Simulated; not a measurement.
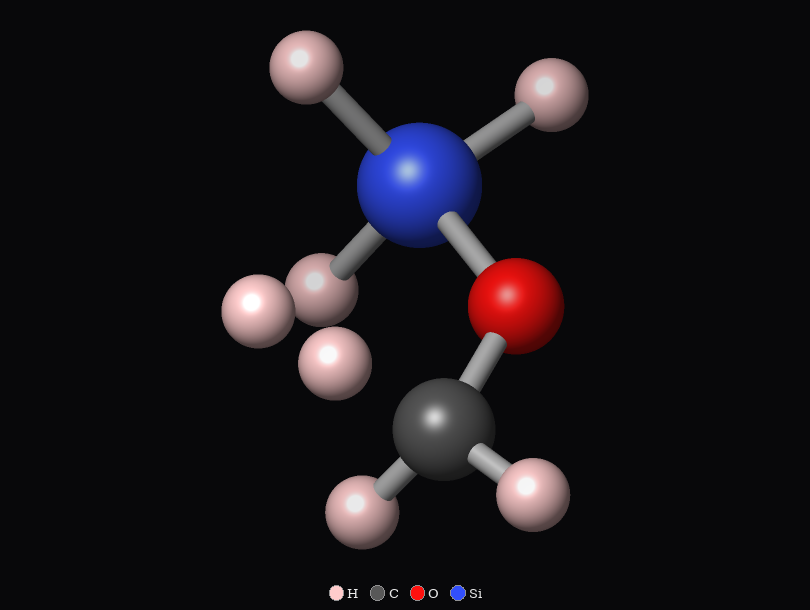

State: neutral, doublet. Geometry: start. Properties computed with UKS PBE0-D4/def2-SVP.

What is the ⟨S²⟩ of the determinant?

0.760.

Give the dipole moment at this level.

1.17 D.

Cost: the PBE0-D4/def2-SVP run behind this (10 atoms in its input) took 42 s of wall time on 4 threads of Arm Neoverse V1. The host was shared with other jobs. The program was a development build.
